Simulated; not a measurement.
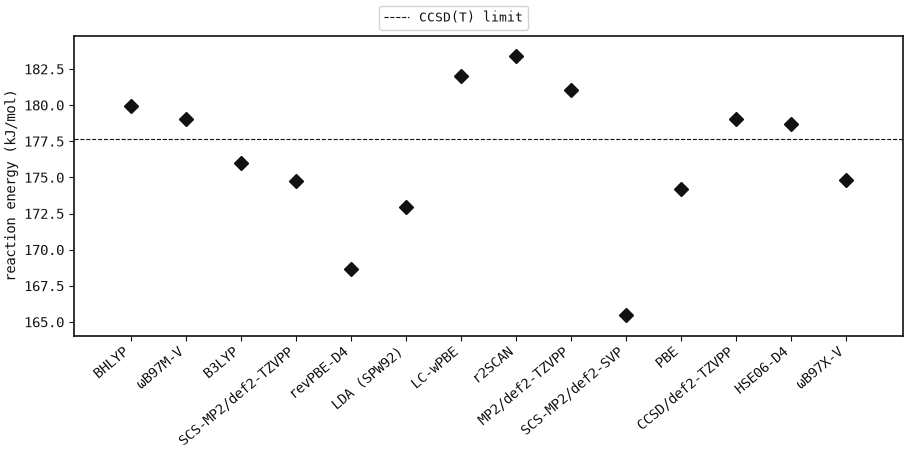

Electronic reaction energy of CH₆S₂Si (C[SiH](S)S) → CH₆S₂Si ([SiH3]SCS) (SMILES in brackets) at several levels (functionals in def2-TZVPP unless a basis is named), isolated molecules at PBE0-D4 triple-zeta geometries, minima by their frequencies, no zero-point or thermal terms. The line is frozen-core CCSD(T) at the basis limit (MP2 extrapolated from triple and quadruple zeta, plus CCSD(T) less MP2 in a smaller set). No dispersion term is added to BHLYP, B3LYP, LC-wPBE, r2SCAN and PBE. The distance of SCS-MP2/def2-TZVPP, MP2/def2-TZVPP, SCS-MP2/def2-SVP and CCSD/def2-TZVPP to the limit includes basis error.

### Which level comes closest to the line (CCSD(T) limit), and which misses most?

Closest HSE06-D4 (178.7 kJ/mol), against 177.7 kJ/mol; farthest SCS-MP2/def2-SVP (165.5 kJ/mol).

### What do zero-point energy and temperature add?

Zero-point change −2.7 kJ/mol; at 298.15 K and 1 bar the CCSD(T) limit plus thermal terms gives an enthalpy of reaction of 173.3 and a free energy of 175.6 kJ/mol (harmonic PBE0-D4 modes, ideal gas).

Known limits of this run: one conformer of each flexible molecule.
